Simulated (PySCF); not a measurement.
**C9H8OSi (SMILES O=Cc1cccc2c1C=C[SiH2]2): density, localisation and related maps**

```xyz
19

O    -3.4745    1.4889    0.0297
C    -2.2681    1.5297    0.0071
C    -1.3925    0.3545    0.0183
C    -1.9994   -0.9085    0.0568
C    -1.2476   -2.0619    0.0675
C     0.1417   -1.9795    0.0391
C     0.7693   -0.7524    0.0016
C     0.0062    0.4321   -0.0091
C     0.8076    1.6482   -0.0495
C     2.1378    1.4958   -0.0717
Si    2.6101   -0.3267   -0.0421
H    -1.7483    2.5053   -0.0239
H    -3.0787   -0.9452    0.0778
H    -1.7329   -3.0262    0.0975
H     0.7338   -2.8835    0.0467
H     0.3276    2.6157   -0.0598
H     2.8019    2.3437   -0.1020
H     3.2751   -0.7867   -1.2611
H     3.3211   -0.7343    1.1697
```

Geometry: GFN2-xTB.

These are results of PBE0/pcSseg-1, SCF density, gas phase, non-relativistic (PySCF 2.14.0), not measurements.

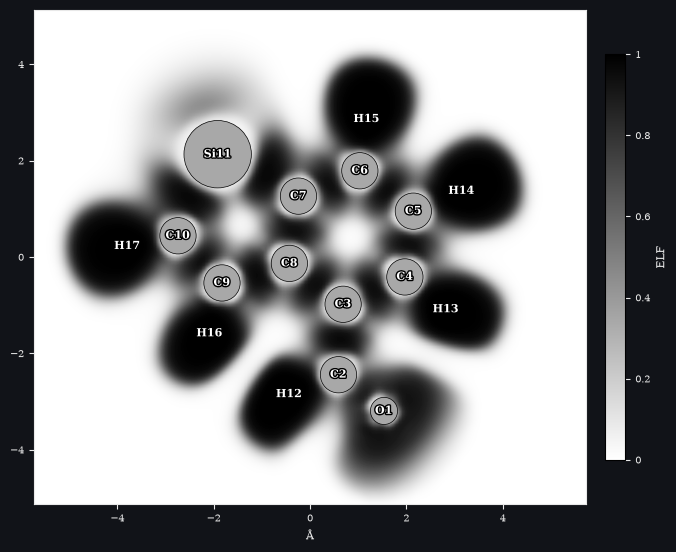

Figure 1. ELF on the plane of atoms C7, C8 and C9. Grey discs cover the atomic cores.

Q: What do the fields say about this system?

A: Atoms in the plane: O, C, Si and H. C–O (1.21 Å): the ELF peaks at about 0.85 between the atoms: a multiple bond. C–C (1.34 Å): the ELF peaks at about 0.95 between the atoms (a multiple bond). C–Si (1.88 Å): the ELF peaks at about 0.95 between the atoms (a shared electron pair). C–H (1.08 Å): the ELF climbs to about 1 towards the hydrogen, as it does in any bond to H (a covalent bond by its length). C–C (1.39 Å): the ELF peaks at about 0.95 between the atoms; a covalent bond. The ELF also peaks beside O1, away from the bonds: lone-pair regions.

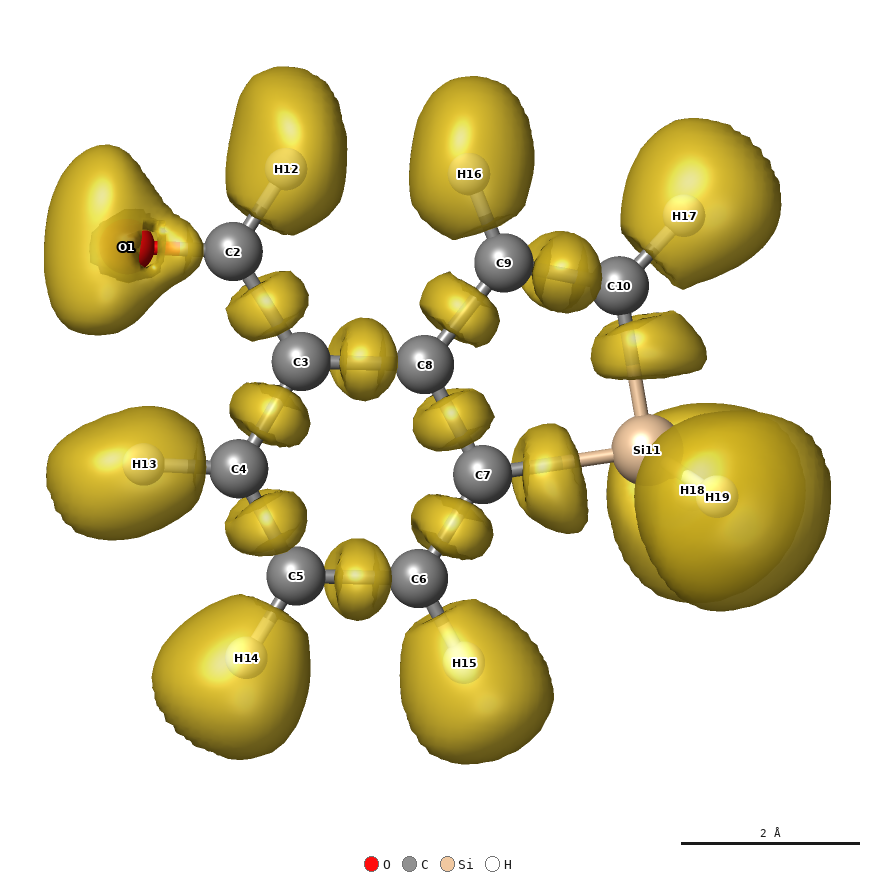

Figure 2. Isosurface of the electron localisation function at 0.75 (yellow), seen across its widest extent. Only the valence region is drawn (cores and ρ < 0.01 e/Å³ removed).

Q: Where are the electrons localised?

A: The surface consists of nine regions between bonded C–C atoms (shared pairs), two regions between bonded C–Si atoms (shared pairs), eight regions around hydrogen nuclei and one region on O in which the atom's valence shell and bonds are merged.

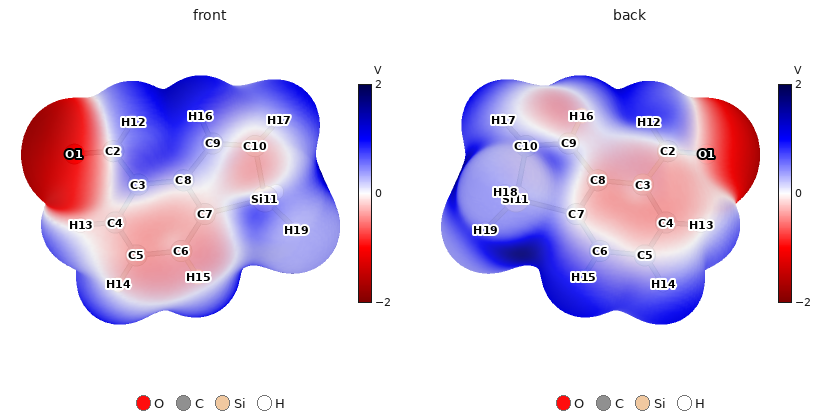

Figure 3. The electrostatic potential painted on the density surface at 0.002 e/bohr³, seen from the front and from behind; the colour scale runs from red (negative) to blue (positive).

Q: Which sites attract a positive test charge, and which a negative one?

A: A positive charge is drawn to the negative regions and a negative charge to the positive ones. The most negative region (about −1.7 V, or −39 kcal/mol for a unit charge) lies over O1, the most positive (about +1.6 V, or +37 kcal/mol for a unit charge) over Si11. O1 is a likely acceptor of a hydrogen bond.

The PBE0/pcSseg-1 NMR shielding run behind this (19 atoms in its input) took 71 s on one thread of Arm Neoverse V1, with a peak memory of 1 GiB. The host was shared with other jobs, which can slow a run.
